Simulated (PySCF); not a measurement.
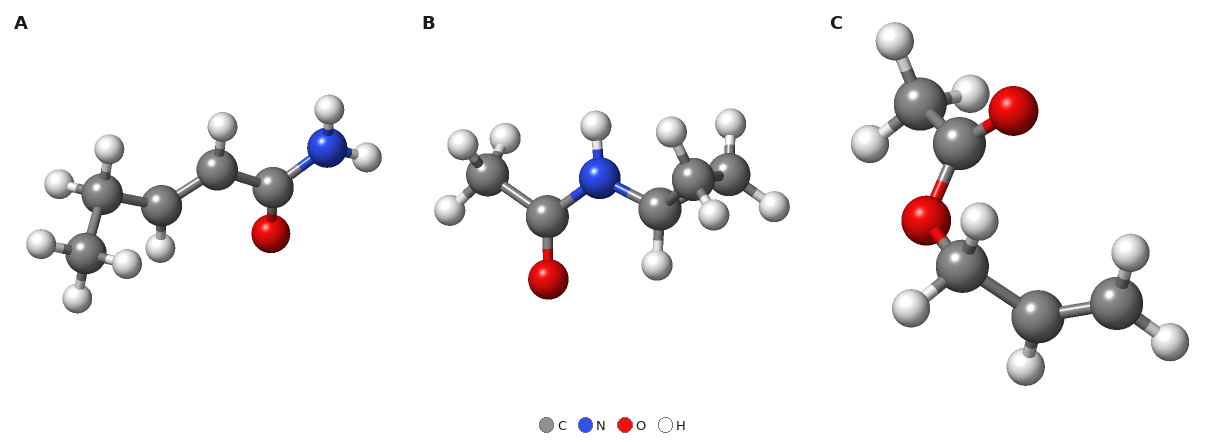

(Drawn from a calculation with PySCF.)

```xyz
16
charge 0, multiplicity 1
C     2.7206    0.0649    0.2461
C     1.4416    0.5368   -0.4114
O     1.4251    1.3663   -1.2987
N     0.3074   -0.0440    0.0767
C    -0.9860    0.2840   -0.4228
C    -2.1637    0.3867    0.4958
C    -2.0664   -0.7491   -0.4903
H     2.8321   -1.0271    0.1604
H     3.5669    0.5555   -0.2474
H     2.7276    0.3236    1.3164
H     0.3841   -0.7254    0.8200
H    -0.8954    1.0046   -1.2390
H    -2.8943    1.1807    0.3196
H    -2.0028    0.1548    1.5532
H    -1.8411   -1.7447   -0.0950
H    -2.7290   -0.7559   -1.3599
```

Which panel shows the molecule in this file?

Answer. B. The file holds C5H9NO, `CC(=O)NC1CC1`.

Cost: 3 timed runs behind this (inputs of 15 to 16 atoms) needed 22 to 68 s of wall time each, on one thread (processor not recorded).
